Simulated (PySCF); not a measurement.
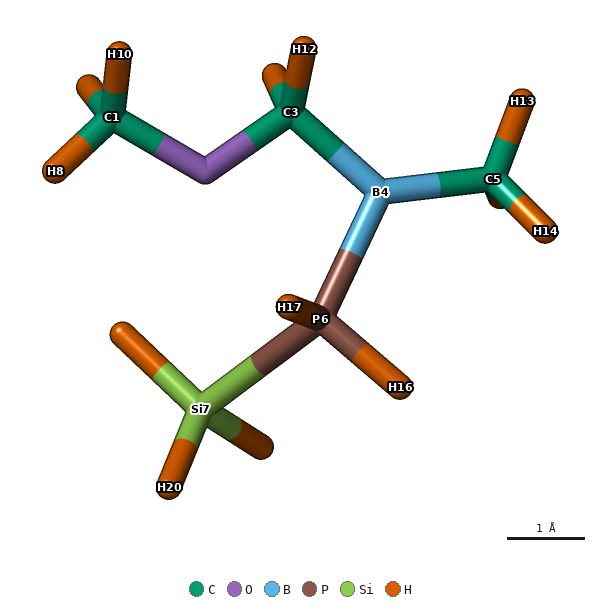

Fig. 1: The structure as given in the input (stick view, seen at an oblique angle; atoms are numbered from 1 in the order of the input).

Run report: C3H13BOPSi (charge +1), excited-state calculation

- system: C3H13BOPSi, charge +1
- method: TDDFT PBE0/def2-SVPD, vertical, gas phase, core orbitals frozen in the response (PySCF 2.14.0)

The geometry comes from this level: GFN2-xTB.

Input file:
```
{"job": {"kind": "uv", "xc": "PBE0", "basis": "def2-SVPD", "nstates": 6, "ntriplets": 2}, "charge": 1, "multiplicity": 1}
C     -2.100816     1.628026    -0.106804
O     -0.996997     0.742793    -0.147365
C     -1.296156    -0.612163     0.193744
B      0.097782    -1.328945     0.096116
C      0.487267    -2.796434     0.389634
P      1.332091     0.036663    -0.418271
Si     1.953727     1.827628     0.870150
H     -1.737497     2.603790    -0.421625
H     -2.507493     1.695997     0.906617
H     -2.887776     1.297239    -0.790236
H     -1.748306    -0.659417     1.195615
H     -2.058703    -1.014014    -0.489631
H     -0.329621    -3.505287     0.276610
H      1.331706    -3.146627    -0.202585
H      0.810355    -2.882509     1.430980
H      2.514103    -0.591758    -0.787057
H      0.946330     0.464248    -1.662557
H      2.778790     1.190198     1.895660
H      0.710114     2.403516     1.365327
H      2.695950     2.657736    -0.075161
```

The first line tells a small driver script what to run in PySCF; the rest is the geometry in Å.

Run as:
```bash
OMP_NUM_THREADS=1 python <driver script> task.json out
```

The program's output:
```
coarse grid: 16744 points
cycle   1  E = -851.7665285891  dE =  6.910e-01  |g| = 5.138e-01  |ddm| = 6.294e+00
cycle   2  E = -851.7220644748  dE =  4.446e-02  |g| = 7.110e-01  |ddm| = 1.419e+00
cycle   3  E = -851.8244419607  dE = -1.024e-01  |g| = 1.044e-01  |ddm| = 7.153e-01
cycle   4  E = -851.8264633995  dE = -2.021e-03  |g| = 3.308e-02  |ddm| = 1.592e-01
cycle   5  E = -851.8267412752  dE = -2.779e-04  |g| = 5.323e-03  |ddm| = 5.381e-02
cycle   6  E = -851.8267479735  dE = -6.698e-06  |g| = 8.704e-04  |ddm| = 1.104e-02
final grid: 149728 points
cycle   7  E = -851.9362092567  dE = -3.596e-05  |g| = 1.092e-02  |ddm| = 1.313e-01
cycle   8  E = -851.9361881206  dE =  2.114e-05  |g| = 1.533e-02  |ddm| = 2.755e-02
cycle   9  E = -851.9362341666  dE = -4.605e-05  |g| = 1.813e-03  |ddm| = 1.481e-02
cycle  10  E = -851.9362349186  dE = -7.520e-07  |g| = 1.378e-04  |ddm| = 2.180e-03
cycle  11  E = -851.9362349234  dE = -4.772e-09  |g| = 4.799e-05  |ddm| = 4.034e-04
cycle  12  E = -851.9362349241  dE = -7.458e-10  |g| = 1.161e-05  |ddm| = 1.164e-04
```

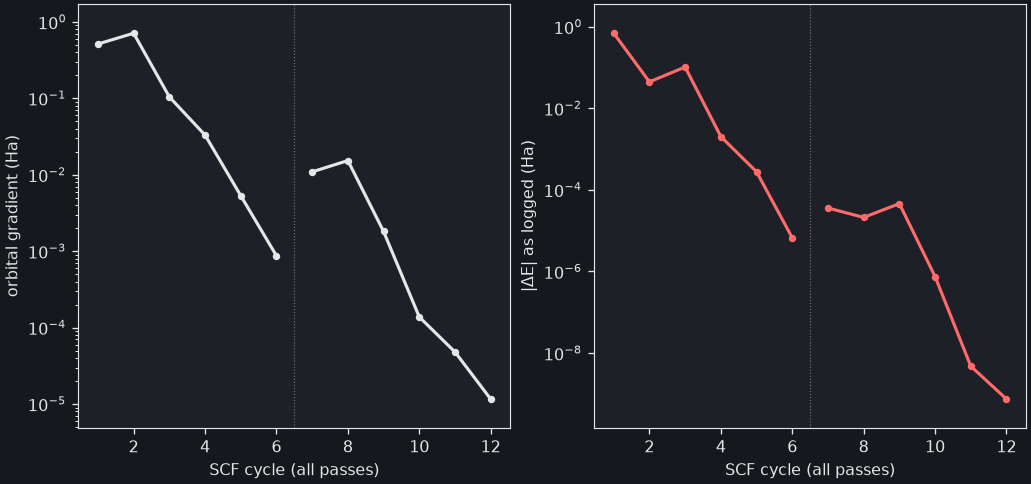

Fig. 2: Convergence of the self-consistent field: orbital gradient and size of the energy change against the SCF cycle. The dotted line marks the change from a coarse to the final integration grid. The first 6 cycles use a coarse grid, the final grid takes over at cycle 7, and the field converges after 12 cycles in all.

```
converged SCF energy = -851.9362349241

Static polarisability (au): isotropic 102.517, principal 83.888 105.905 117.760

Singlet excitations
state   eV       nm        f      main configurations
  1   4.1390    299.6   0.00317   H->L 1.00
  2   5.1973    238.6   0.00964   H-1->L 0.86, H-2->L 0.09
  3   5.7953    213.9   0.00197   H-2->L 0.64, H-3->L 0.29
  4   5.8611    211.5   0.01844   H-3->L 0.62, H-2->L 0.24, H-1->L 0.10
  5   6.3662    194.8   0.00457   H->L+1 0.98
  6   6.8449    181.1   0.00053   H->L+2 0.86

Triplet excitations (Tamm-Dancoff, eV): 3.9929 4.6450
```

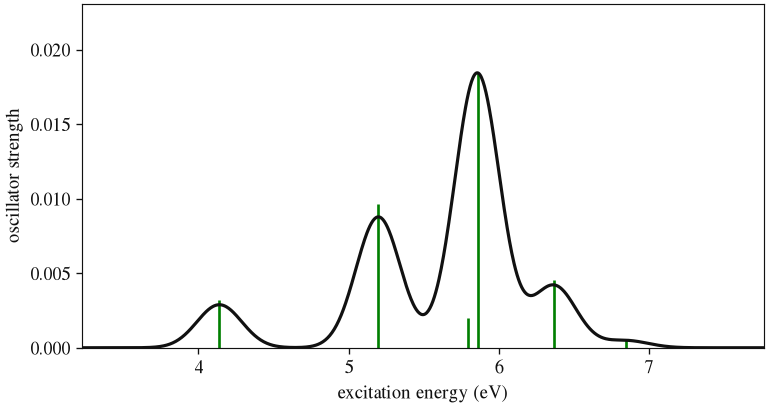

Fig. 3: Computed excitations as sticks (degenerate states added up, dark ones marked on the axis), with a Gaussian envelope of 0.35 eV full width at half maximum, scaled to the tallest. Of the 6 states the lowest lies at 4.14 eV (f = 0.003); the strongest line is at 5.86 eV, or 212 nm (f = 0.018).

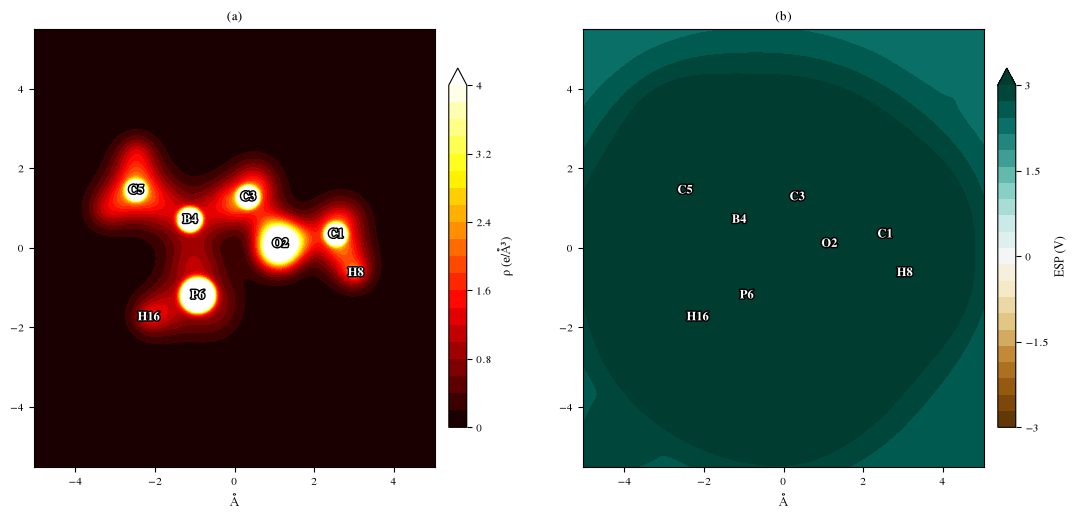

Fig. 4: (a) total electron density; (b) molecular electrostatic potential on the plane of atoms C1, O2 and C3. C–O (1.42 Å): ρ at the midpoint is about 2 e/Å³, with its minimum of 1.7 e/Å³ about 0.5 Å from C. C–B (1.55 Å): ρ is about 1.4 e/Å³ halfway. B–P (1.91 Å): ρ at the midpoint is about 1 e/Å³. C–H (1.09 Å): ρ at the midpoint is about 2 e/Å³. P–H (1.39 Å): ρ is about 1.1 e/Å³ halfway. The potential has no marked negative region in this plane.

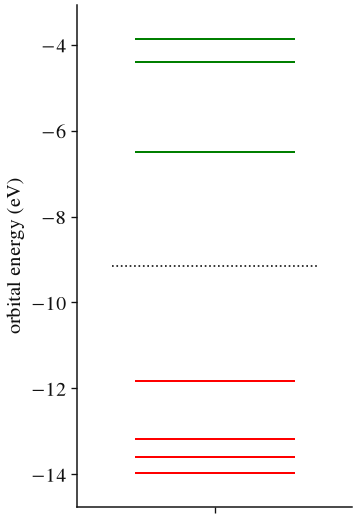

Fig. 5: Orbital energies near the frontier; the dotted line parts filled from empty levels, and levels within 0.02 eV of each other stand side by side. Highest filled −11.83 eV, lowest empty −6.49 eV, 5.34 eV apart.

Results in brief:

```json
{"quantity": "outcome", "value": "converged"}
{"quantity": "total energy", "value": "−851.936235 hartree"}
{"quantity": "HOMO", "value": "−11.83 eV"}
{"quantity": "LUMO", "value": "−6.49 eV"}
{"quantity": "mean polarisability", "value": "102.52 a.u."}
{"quantity": "lowest singlet excitation", "value": "4.14 eV"}
{"quantity": "hardware", "value": "1 CPU thread, shared host"}
{"quantity": "wall time", "value": "49 s"}
{"quantity": "peak memory", "value": "1 GiB"}
```

Hardware: one thread of Arm Neoverse V2. The machine was shared with other jobs.
